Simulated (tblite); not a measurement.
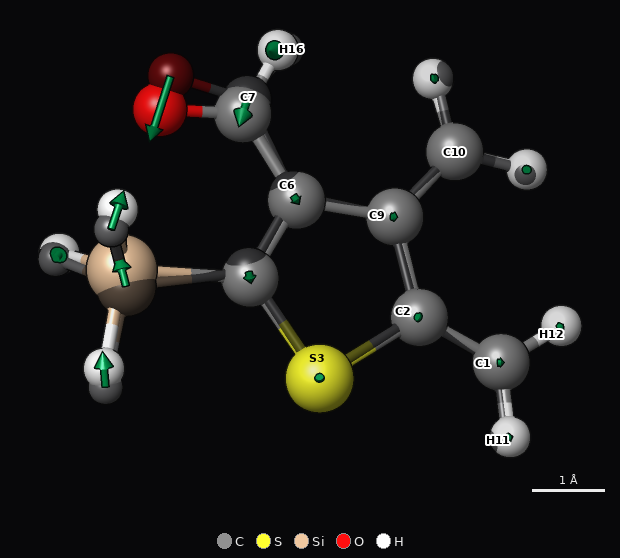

This is a relaxation of C7H8OSSi. The starting structure is drawn faded, the final one solid; green arrows show the displacements, 2 times their true length. The two geometries are superimposed by the best rigid fit.

The picture is a ball-and-stick view, seen at a tilt.

The calculation used GFN2-xTB geometry optimisation, gas phase in tblite 0.8.0. 

> What happened in the run?

The atom that moves furthest after the best rigid fit is the O atom (0.50 Å). Largest moves by element: O 0.50 Å, H 0.39 Å, Si 0.24 Å, C 0.23 Å, S 0.06 Å. Near-neighbour distances that change, for instance: O–Si 3.124 → 2.434 Å, C–C 1.494 → 1.425 Å, C–Si 1.831 → 1.896 Å, C–S 1.765 → 1.710 Å. Among the angles between lasting bonds that change: H–Si–H 110.4° → 121.9°, S–C–Si 115.2° → 125.9°, C–Si–H 111.4° → 101.4°. Over 56 geometry steps the energy falls by 37.8 kJ/mol.

Run time: the GFN2-xTB geometry optimisation behind this (18 atoms in its input) took 0.48 s (wall time) on one thread of Intel Xeon 6975P-C, with a peak memory of 0.18 GiB. The host was shared with other jobs, which can slow a run.
